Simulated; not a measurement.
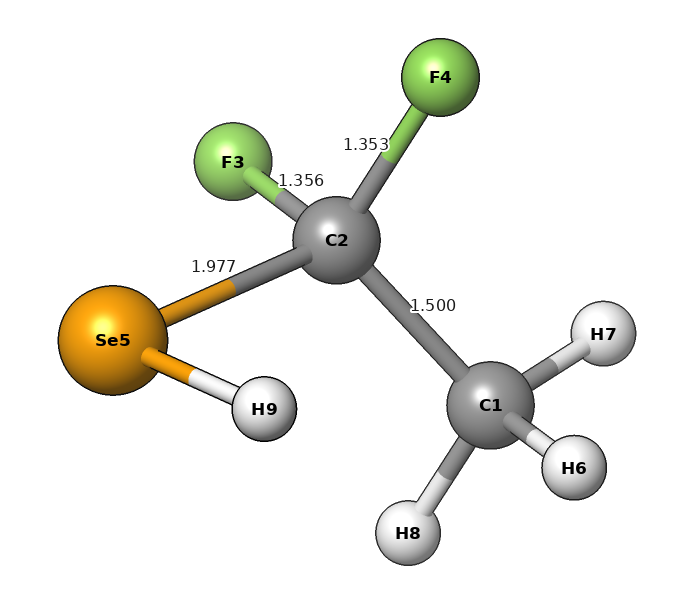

Bond lengths are marked in Å; every bond is drawn as one stick. Computed geometry: PBE0-D4/def2-TZVP optimisation.

Q: Which of the marked bonds are single, double, triple or aromatic?

A: C1–C2 single; C2–F3 single; C2–F4 single; C2–Se5 single.

Q: Give the structure as SMILES.

A: CC(F)(F)[SeH]

The PBE0-D4/def2-TZVP relaxation behind this (9 atoms in its input) needed 19 s (wall time) on 4 threads of Intel Xeon Platinum 8581C. The host was shared, so the time is rough. The program was a development build.
